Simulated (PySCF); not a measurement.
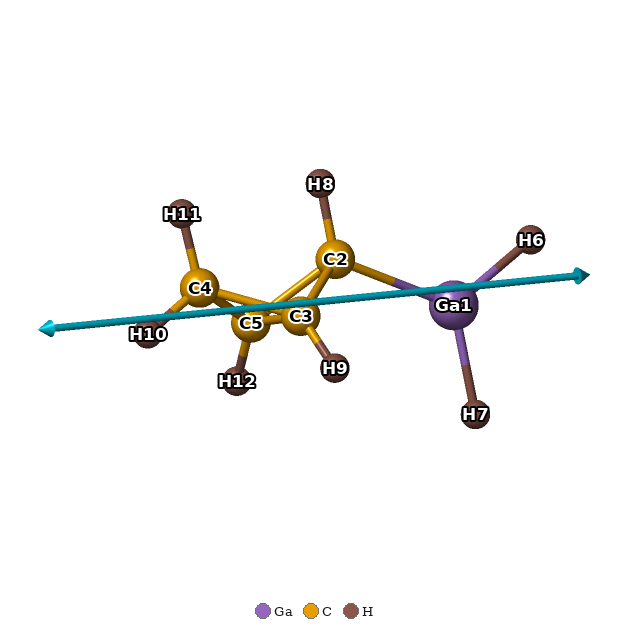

The double arrow shows the direction of the transition dipole to excited singlet state 4 (its length means nothing). The computed structure is the end point of a GFN2-xTB optimisation. No frequency run is at hand to confirm it as a minimum. Properties computed with TDDFT CAM-B3LYP/def2-SVPD, vertical, gas phase, core orbitals frozen in the response (PySCF 2.14.0).

> How is the transition polarised?

Close to the long direction Ga1···C4.

> Give its energy, strength and character.

6.80 eV (182 nm), oscillator strength 0.072, mainly HOMO−3 → LUMO (weight 0.79); transition dipole 1.68 D.

The geometry is semi-empirical. Around Ga such bond lengths and angles can be off by a tenth of an ångström or more and by several degrees, and values that hang on the shape move with them.

Timing: the TDDFT CAM-B3LYP/def2-SVPD run behind this (12 atoms in its input) took 22 s of wall time on one thread of Intel Xeon Platinum 8488C, with a peak memory of 0.82 GiB. The host was shared, so the time is rough.
